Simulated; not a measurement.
# Complex band structure of AlGa₃As₄

AlGa₃As₄ (space group Pm, No. 6); a = 6.586 Å, b = 4.000 Å, c = 6.918 Å and β = 90.0°. The states were computed for this cell by r²SCAN. Shown are waves along the normal of the (010) plane, without any component across it: on the right those that travel, on the left how fast the others decay. Energies count from the highest filled level.

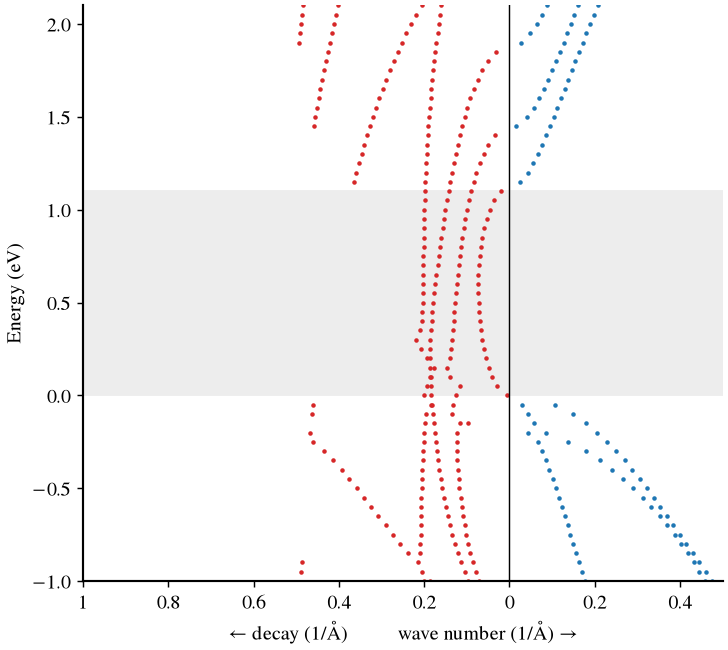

In the shaded range no wave travels along this direction; there every state dies off. The slowest one falls off by a factor e over 13.7 Å where it decays the fastest, 0.6 eV above the lower edge of that range. The chance to tunnel goes with the square of the amplitude: a layer 1.0 nm thick passes of the order of exp(−2 × 0.07 × 10) = 0.2 of the waves at that energy. The run says nothing on whether this crystal structure is the stable one.

Run time: 3.2 min on 2 threads of Intel Xeon Platinum 8375C at 2.90GHz (Ice Lake), shared host (SCF and transmission, r2SCAN, AlGa3As4, 8 atoms, k-mesh 4×4×6, cutoff 500 eV).
